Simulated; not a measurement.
# 4 H2O + 1 CH3OH in a periodic box: molecular dynamics, part 2 of 3

The plan is to see how the packed molecules move, order and perhaps react. The start is relaxed first. Runs: 300 steps of 0.75 fs under a Langevin thermostat at 350 K; 200 steps of 0.5 fs under a Nosé-Hoover thermostat at 350 K. The molecules were packed at random to 0.711 g/cm³.

DFT PBE, plane waves, PAW, scalar-relativistic, no spin polarisation. The steps go on from the part before.

### 6 The trajectory

One step in 12; energies are changes from step 0; msd is the mean square displacement from the start, the centre of mass held:

```csv
time (fs),T (K),potential energy change (meV/atom),msd H (Å²),msd C (Å²),msd O (Å²)
0.0,331,0.0,0.000,0.000,0.000
9.0,256,22.2,0.031,0.001,0.003
18.0,328,26.8,0.068,0.016,0.011
27.0,287,34.6,0.125,0.027,0.022
36.0,249,36.4,0.167,0.024,0.030
45.0,292,30.3,0.157,0.033,0.036
54.0,248,35.6,0.162,0.028,0.040
63.0,292,27.5,0.164,0.024,0.039
72.0,299,23.8,0.152,0.028,0.036
81.0,363,23.3,0.172,0.014,0.034
90.0,282,33.4,0.212,0.003,0.036
99.0,282,33.5,0.237,0.016,0.037
108.0,316,31.1,0.257,0.028,0.037
117.0,327,33.1,0.261,0.056,0.040
126.0,291,32.9,0.310,0.105,0.045
135.0,241,38.6,0.356,0.175,0.049
144.0,231,36.6,0.354,0.249,0.051
153.0,261,40.1,0.362,0.316,0.051
162.0,268,33.7,0.358,0.331,0.048
171.0,233,36.0,0.327,0.329,0.048
180.0,300,36.4,0.273,0.297,0.057
189.0,350,37.7,0.276,0.224,0.067
198.0,463,30.8,0.228,0.196,0.082
207.0,388,37.5,0.210,0.137,0.101
216.0,270,43.5,0.219,0.077,0.122
225.0,346,33.6,0.197,0.066,0.143
```

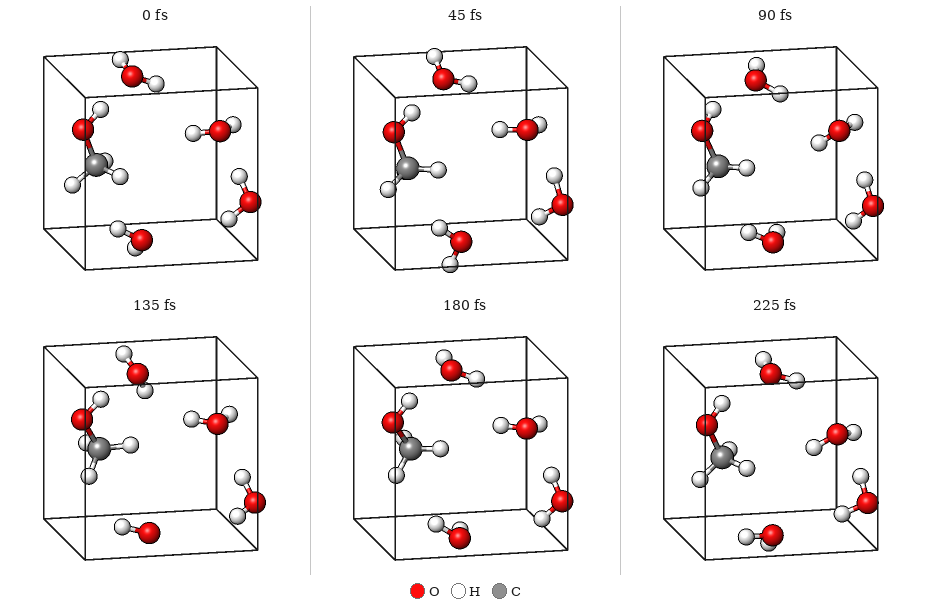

Six frames of the run, seen slightly off an axis. Each atom of the cell is drawn once. Atoms are followed across the cell's faces. Sticks are the contacts of the first frame, kept unless stretched by 40 %.

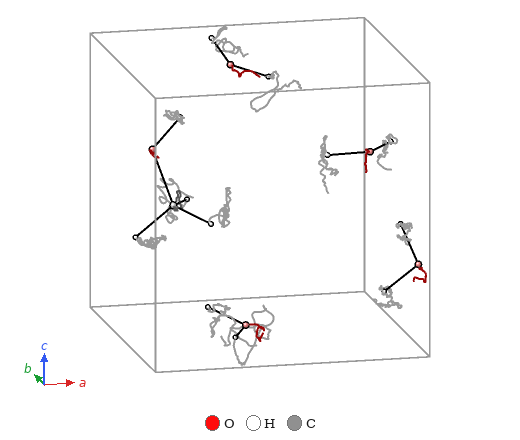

The track of every atom over the whole run, drawn from its starting place (pale balls).

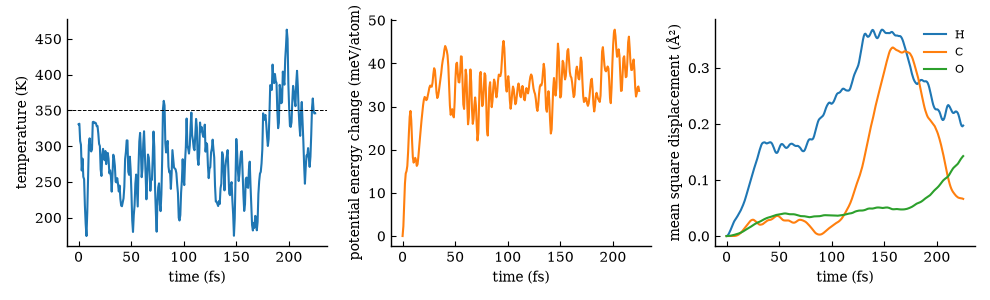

Traces against time; each panel has its own scale. The dashed line is the set temperature.

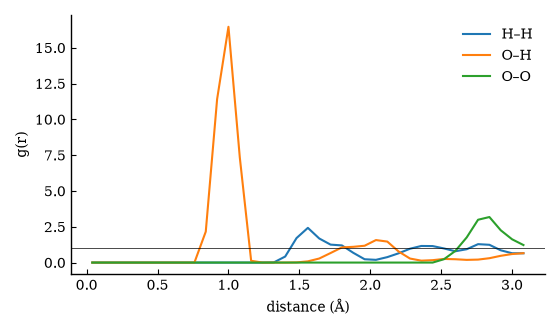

Pair distribution functions over the second half of the run, in bins of 0.08 Å, lightly smoothed, out to 3.1 Å.

First peaks of g(r) (not always the tallest), and, where a minimum follows, the mean number of second-named atoms round a first-named one up to the next minimum:

```csv
pair,peak (Å),height,minimum (Å),neighbours
H–H,1.56,2.4,2.04,1.2
O–H,1.00,16.5,1.24,1.8
```

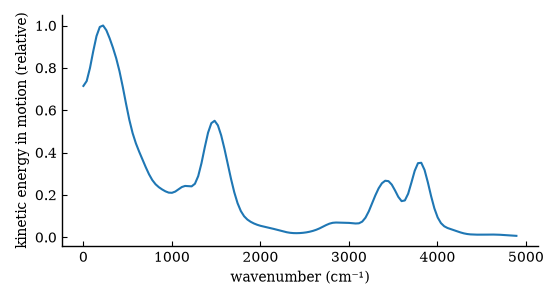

Power spectrum of the mass-weighted velocities; a run of 225 fs resolves no finer than about 300 cm⁻¹.

Maxima of the velocity power spectrum (cm⁻¹, relative height; resolution about 300 cm⁻¹): 220 (100), 1480 (55), 3410 (27), 3820 (35).

### 7 Frames from the trajectory

Extended XYZ, with forces in eV/Å:

```xyz
18
Lattice="6.241 0.000 0.000 0.000 6.241 0.000 0.000 0.000 6.241" Properties=species:S:1:pos:R:3:forces:R:3 pbc="T T T" time_fs=37.5 T=247 dE=0.7114
O     6.100    0.670    1.687    1.087   -0.160    1.860
H     5.356    1.019    1.214   -0.952    0.482   -0.531
H     5.947    0.950    2.648   -0.153   -0.230   -1.315
O     2.534    1.196    0.467   -0.598   -0.619    1.349
H     1.688    1.069    0.996    0.577    0.180   -0.347
H     2.180    1.392   -0.395   -0.273    0.305   -0.879
O     2.813    4.877    5.486   -0.507   -0.081    0.245
H     2.757    5.553    6.207    0.079    0.061   -0.462
H     3.732    4.851    5.217    0.569    0.123   -0.056
O     5.189    2.051    4.123    0.796   -1.389   -0.228
H     5.765    2.827    4.059    0.622    0.797    0.112
H     4.314    2.358    4.283   -1.284    0.449    0.202
C     1.283    3.962    2.517    1.342    0.205   -0.393
O     0.795    3.953    3.832   -0.539    1.161    1.237
H     0.523    3.398    1.986    0.035    0.175   -0.937
H     1.519    4.311    4.399   -0.275    0.008    0.378
H     1.582    4.986    2.050   -0.884   -1.408    0.815
H     2.186    3.346    2.623    0.357   -0.059   -1.050
18
Lattice="6.241 0.000 0.000 0.000 6.241 0.000 0.000 0.000 6.241" Properties=species:S:1:pos:R:3:forces:R:3 pbc="T T T" time_fs=75.0 T=223 dE=0.6064
O     6.084    0.682    1.685   -0.215    0.388    1.958
H     5.514    1.188    1.093   -0.281    0.029   -0.190
H     5.751    0.953    2.642    0.732   -0.391   -1.829
O     2.641    1.101    0.391   -1.333    0.137    1.032
H     1.782    1.185    0.909    0.684   -0.594   -0.406
H     2.817    2.029    0.216    0.392    0.412   -0.453
O     2.877    4.906    5.392    1.234   -0.574   -0.234
H     2.797    5.774    5.833   -0.121    0.490    0.085
H     3.854    4.831    5.223   -1.120    0.010    0.082
O     5.231    1.979    4.102    1.304   -0.451    0.703
H     5.963    2.660    4.087    0.137   -0.113    0.197
H     4.608    2.407    3.545   -1.507    0.644   -0.901
C     1.339    3.971    2.558    2.164    0.427   -1.940
O     0.818    3.995    3.833   -1.099   -1.069    1.056
H     0.703    3.528    1.778   -0.465   -0.450    0.618
H     1.488    4.267    4.503    0.379    0.216   -0.283
H     1.446    4.987    2.195    0.293    0.594   -0.161
H     2.381    3.490    2.402   -1.178    0.296    0.668
18
Lattice="6.241 0.000 0.000 0.000 6.241 0.000 0.000 0.000 6.241" Properties=species:S:1:pos:R:3:forces:R:3 pbc="T T T" time_fs=112.5 T=326 dE=0.5788
O     6.211    0.640    1.554   -2.004   -0.066   -0.197
H     5.414    0.481    0.955    1.433    0.258    0.720
H     5.757    0.900    2.407    0.548    0.082   -0.363
O     2.551    1.115    0.457   -0.772    1.164    0.768
H     1.643    1.026    0.894    0.782   -0.103   -0.565
H     2.729    2.088    0.566   -0.043   -1.101   -0.369
O     2.977    4.936    5.299    0.146    0.479   -0.294
H     2.980    5.893    5.573   -0.159   -0.409    0.066
H     3.383    4.941    4.409    0.084    0.082    0.389
O     5.175    1.958    4.069   -1.108   -0.527   -0.444
H     5.798    2.707    3.972    0.247    0.567    0.141
H     4.269    2.287    3.853    0.956   -0.132    0.260
C     1.400    4.262    2.657   -1.700   -0.796    0.101
O     0.783    4.018    3.913   -0.319   -0.596    0.920
H     0.717    3.719    1.969    0.508    0.303   -0.283
H     1.404    4.341    4.607   -0.059    0.040    0.131
H     1.262    5.325    2.495    0.967    0.279   -0.698
H     2.373    3.763    2.622    0.492    0.478   -0.284
18
Lattice="6.241 0.000 0.000 0.000 6.241 0.000 0.000 0.000 6.241" Properties=species:S:1:pos:R:3:forces:R:3 pbc="T T T" time_fs=150.0 T=310 dE=0.5775
O     6.145    0.514    1.425    0.396    0.326   -0.052
H     5.283    0.355    1.043   -0.531   -0.202   -0.504
H     5.923    1.128    2.143   -0.125    0.189    0.627
O     2.441    0.980    0.391   -0.313   -0.292    0.423
H     1.482    1.138    0.627    0.726    0.042   -0.332
H     2.889    1.757    0.029   -0.490    0.253    0.068
O     3.024    4.979    5.236    0.023   -0.430    0.334
H     2.832    5.642    5.940   -0.022    0.341   -0.164
H     3.698    5.403    4.690    0.097    0.105   -0.092
O     5.166    1.972    3.943   -1.823    0.198   -0.021
H     5.747    2.749    3.884    0.581    0.537    0.171
H     4.255    2.389    4.037    1.355   -0.667   -0.242
C     1.490    4.596    2.779    0.618    0.362   -0.194
O     0.773    4.077    3.885   -0.380   -0.023   -0.355
H     1.117    4.142    1.868   -0.385    0.007   -0.378
H     1.238    4.484    4.632    0.279   -0.061    0.621
H     1.491    5.693    2.717   -0.555   -0.119   -0.025
H     2.552    4.370    2.841    0.547   -0.564    0.115
18
Lattice="6.241 0.000 0.000 0.000 6.241 0.000 0.000 0.000 6.241" Properties=species:S:1:pos:R:3:forces:R:3 pbc="T T T" time_fs=187.5 T=391 dE=0.5593
O     6.034    0.548    1.495    0.600   -0.052    0.535
H     5.379    0.838    0.864   -0.528    0.199   -0.632
H     5.787    1.037    2.314   -0.071   -0.052    0.062
O     2.514    1.070    0.201   -0.588   -3.953    0.377
H     1.810    0.690    0.813    0.483    1.212   -0.732
H     2.579    1.982    0.242   -0.189    3.000    0.453
O     3.212    4.994    5.338   -0.618   -0.361    0.105
H     3.110    5.934    5.638    0.241   -0.200   -0.196
H     4.098    4.859    4.991    0.370    0.288   -0.022
O     5.160    2.038    3.794   -0.147    0.561   -0.090
H     5.699    2.872    3.743    0.141   -0.318    0.071
H     4.237    2.352    3.759    0.224   -0.217   -0.024
C     1.551    4.632    2.612    0.121    1.370    0.641
O     0.828    4.140    3.759    0.000   -0.408   -0.676
H     1.010    4.479    1.680   -0.385   -0.384    0.045
H     1.455    4.155    4.507    0.182    0.261    0.032
H     1.673    5.735    2.716   -0.122   -0.347   -0.041
H     2.570    4.262    2.528    0.286   -0.598    0.093
18
Lattice="6.241 0.000 0.000 0.000 6.241 0.000 0.000 0.000 6.241" Properties=species:S:1:pos:R:3:forces:R:3 pbc="T T T" time_fs=225.0 T=346 dE=0.6053
O     5.923    0.580    1.431   -0.756    0.285   -0.761
H     5.062    0.833    1.019    0.619   -0.410   -0.165
H     5.780    1.035    2.287    0.276   -0.063    0.557
O     2.685    1.418    0.242   -1.828   -1.726    0.674
H     1.684    1.214    0.288    1.727    0.376    0.135
H     2.739    2.230   -0.237    0.082    1.257   -0.725
O     3.482    5.032    5.174   -0.931   -0.164    0.150
H     3.431    5.950    5.483   -0.146    0.392    0.211
H     4.388    4.917    4.907    0.857   -0.164   -0.336
O     5.178    2.026    3.616    1.635    0.617    0.219
H     5.920    2.724    3.474   -1.583   -0.681    0.328
H     4.379    2.253    3.126    0.008    0.569   -0.185
C     1.594    4.483    2.395   -0.595   -1.674   -0.082
O     0.976    4.205    3.666   -0.301    0.043    0.042
H     0.788    4.474    1.646    0.145    0.190    0.039
H     1.599    4.550    4.332    0.129   -0.194    0.170
H     2.072    5.437    2.417    0.571    0.801   -0.173
H     2.282    3.640    2.162    0.092    0.545   -0.099
```

Reading of run 1. Against a set 350 K the second half averages 300 K with a spread of 63 K (in equilibrium 18 atoms would scatter by about 67 K, over a far longer run). Over the second half H atoms stand 0.5 Å (root mean square) from where they began, and the farthest move is 1.3 Å.

### 8 Run 2

200 steps of 0.5 fs under a Nosé-Hoover thermostat at 350 K, starting from the last frame of an earlier run, at rest.

input.yaml reads:

```yaml
accuracy: low
crystal:
  lattice:
    - [6.241107, 0.0, 0.0]
    - [0.0, 6.241107, 0.0]
    - [0.0, 0.0, 6.241107]
  atoms:
    - { symbol: O, position: [0.9491161, 0.0928838, 0.22921874] }
    - { symbol: H, position: [0.8110231, 0.13351821, 0.16333957] }
    - { symbol: H, position: [0.92613718, 0.16583288, 0.36646143] }
    - { symbol: O, position: [0.43026972, 0.22711697, 0.03871058] }
    - { symbol: H, position: [0.2698453, 0.19444132, 0.04618264] }
    - { symbol: H, position: [0.43888283, 0.35727594, -0.03801061] }
    - { symbol: O, position: [0.55784578, 0.80623438, 0.82908295] }
    - { symbol: H, position: [0.54974476, 0.95338133, 0.87850093] }
    - { symbol: H, position: [0.70316308, 0.78780763, 0.78618249] }
    - { symbol: O, position: [0.82961759, 0.32456999, 0.57931079] }
    - { symbol: H, position: [0.94854425, 0.43638235, 0.55662303] }
    - { symbol: H, position: [0.70158953, 0.36100011, 0.50088667] }
    - { symbol: C, position: [0.25541248, 0.7183494, 0.38381042] }
    - { symbol: O, position: [0.1563791, 0.67377774, 0.58733086] }
    - { symbol: H, position: [0.12625758, 0.71691622, 0.26378048] }
    - { symbol: H, position: [0.25625703, 0.72903702, 0.69417771] }
    - { symbol: H, position: [0.33197122, 0.87114207, 0.38724679] }
    - { symbol: H, position: [0.36558554, 0.58317282, 0.34635809] }
basis:
  ecutwfc: 420.0
kpoints:
  mp_grid: { grid: [1, 1, 1] }
hamiltonian:
  xc: pbe
scf:
  occupations: { method: fermi_dirac, width: 0.05 }
  lower_state_search: "off"
  max_iter: 56
md:
  timestep: 0.5
  n_steps: 200
  ensemble: nvt_nose_hoover
  temperature: 350.0
  initial_velocities: zero
  seed: 217039
  nose_hoover: { tau: 100.0, chain_length: 1 }
```

Run with:

```
$ dft run input.yaml --threads 1 --pin off --max-ram 3072MiB --backend cpu --events-out ev --progress --plain --runs-dir out
```

Log, shortened:

```text
Warning: md: disabling space-group detection — thermal motion breaks the input geometry's symmetry, so no spatial operation reduces the k-mesh or symmetrises the density; time reversal is kept, so that k and −k are solved as one point where they differ and the mesh holds both, and exact [...]
Warning: RAYON_NUM_THREADS=1 ignored (pool sized by the plan → 1); use --threads N
[...]
Pseudopotentials: kind: paw
Pseudopotential: O, paw, valence charge 6, recommended cutoff 420 eV (normal), O.paw
Pseudopotential: H, paw, valence charge 1, recommended cutoff 420 eV (normal), H.paw
[...]
md step     8: t =     4.00 fs  T =    53.2 K  F+E_penalty+E_count = -3280.01908844 eV  E_kin = 0.116816 eV  conserved = -3279.90246579 eV  (3 SCF iters)
[...]
md step    12: t =     6.00 fs  T =    92.3 K  F+E_penalty+E_count = -3280.10667457 eV  E_kin = 0.202764 eV  conserved = -3279.90434196 eV  (4 SCF iters)
[...]
md step    15: t =     7.50 fs  T =   100.5 K  F+E_penalty+E_count = -3280.12457072 eV  E_kin = 0.220862 eV  conserved = -3279.90452698 eV  (4 SCF iters)
md step    16: t =     8.00 fs  T =    83.6 K  F+E_penalty+E_count = -3280.08627994 eV  E_kin = 0.183731 eV  conserved = -3279.90349491 eV  (3 SCF iters)
```

### 9 The output, continued: dynamics from the last frame of the run before

Output, continued, shortened:

```text
md step    17: t =     8.50 fs  T =    66.0 K  F+E_penalty+E_count = -3280.04659498 eV  E_kin = 0.145110 eV  conserved = -3279.90254069 eV  (3 SCF iters)
[...]
md step    31: t =    15.50 fs  T =   126.6 K  F+E_penalty+E_count = -3280.17908114 eV  E_kin = 0.278195 eV  conserved = -3279.90458795 eV  (4 SCF iters)
[...]
  atom   4  O      1.03539961     0.37517504    -0.39358436
  atom   5  H     -0.70136994    -0.04243569     0.43934940
  atom   6  H      0.22901761    -0.02118301    -0.12845238
  atom   7  O      0.51239506     0.34595432     0.29716594
  atom   8  H     -0.36679640    -0.16272011    -0.09816517
[...]
--- MD trajectory: 200 steps, t = 0.0 → 100.0 fs ---
  final state: T = 209.3 K   F+E_penalty+E_count = -3280.11169913 eV   E_kin = 0.459848 eV
  conserved energy: peak-to-peak 3.884e-3 eV (2.158e-4 eV/atom) over 100.0 fs
```

It took 2.9 min on 1 thread of Arm Neoverse V1, shared host; peak memory 0.33 GiB.

### 10 What the atoms did

The trajectory, every 8 steps (energies from step 0); msd is the mean square displacement from the start, the centre of mass held:

```csv
time (fs),T (K),potential energy change (meV/atom),conserved energy change (meV/atom),msd H (Å²),msd O (Å²),msd C (Å²)
0.0,0,0.0,0.00,0.000,0.000,0.000
4.0,53,-6.5,-0.06,0.002,0.000,0.000
8.0,84,-10.3,-0.11,0.006,0.000,0.000
12.0,102,-12.5,-0.17,0.014,0.000,0.000
16.0,131,-15.9,-0.19,0.022,0.000,0.000
20.0,96,-11.5,-0.13,0.035,0.001,0.000
24.0,99,-11.7,-0.10,0.049,0.001,0.000
28.0,103,-11.9,-0.08,0.067,0.002,0.000
32.0,117,-13.3,-0.09,0.079,0.004,0.000
36.0,141,-16.1,-0.12,0.089,0.005,0.001
40.0,115,-12.5,-0.08,0.099,0.008,0.002
44.0,116,-12.3,-0.05,0.113,0.011,0.001
48.0,123,-12.7,-0.06,0.133,0.015,0.002
52.0,157,-16.4,-0.13,0.148,0.021,0.003
56.0,184,-19.1,-0.13,0.160,0.028,0.003
60.0,171,-16.8,-0.13,0.171,0.037,0.005
64.0,194,-18.9,-0.13,0.185,0.047,0.005
68.0,183,-16.8,-0.10,0.211,0.057,0.007
72.0,188,-16.7,-0.10,0.229,0.070,0.010
76.0,218,-19.3,-0.07,0.242,0.085,0.012
80.0,182,-13.8,0.01,0.262,0.101,0.015
84.0,179,-12.5,0.00,0.282,0.119,0.017
88.0,212,-15.4,-0.08,0.322,0.135,0.017
92.0,221,-15.5,-0.11,0.343,0.155,0.021
96.0,255,-18.5,-0.16,0.352,0.176,0.027
100.0,209,-11.7,-0.10,0.356,0.197,0.033
```

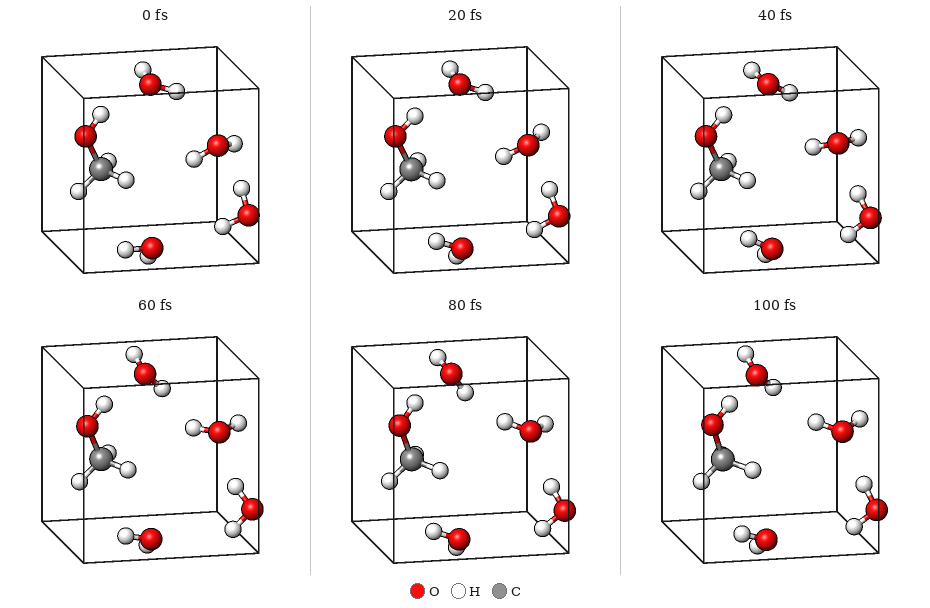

The system at six times, viewed slightly off an axis. Each atom of the cell is drawn once. Atoms are followed across the cell's faces. Sticks are the contacts of the first frame, kept unless stretched by 40 %.

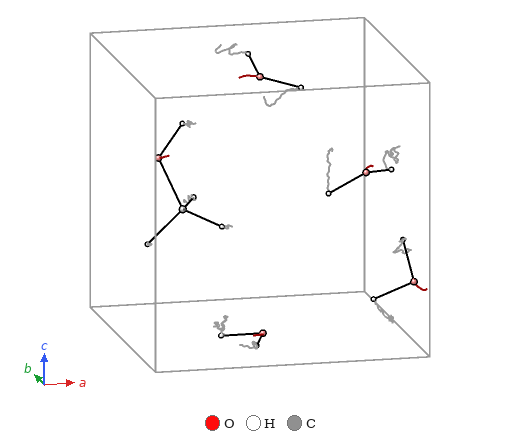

The track of every atom over the whole run, drawn from its starting place (pale balls).

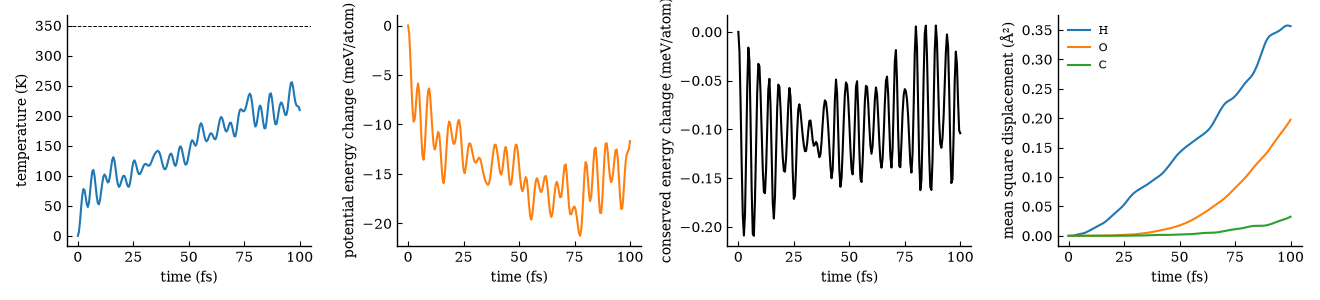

Time series of the run, each on its own scale. The dashed line is the set temperature.

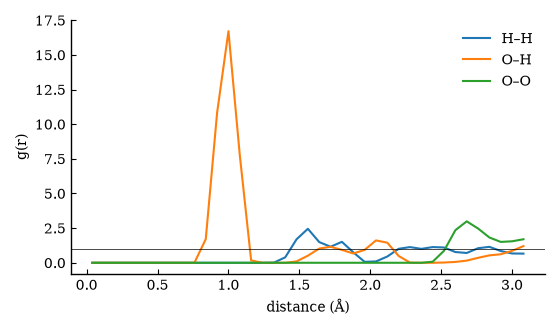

Pair distribution functions over the second half of the run, in bins of 0.08 Å, lightly smoothed, out to 3.1 Å.

First peaks of g(r) (not always the tallest), and, where a minimum follows, the mean number of second-named atoms round a first-named one up to the next minimum:

```
pair  peak (Å)  height  minimum (Å)  neighbours
 H–H      1.56     2.5         1.96         1.2
 O–H      1.00    16.7         1.24         1.8
 O–O      2.68     3.0            -           -
```

(Part 2 of 3 ends here.)
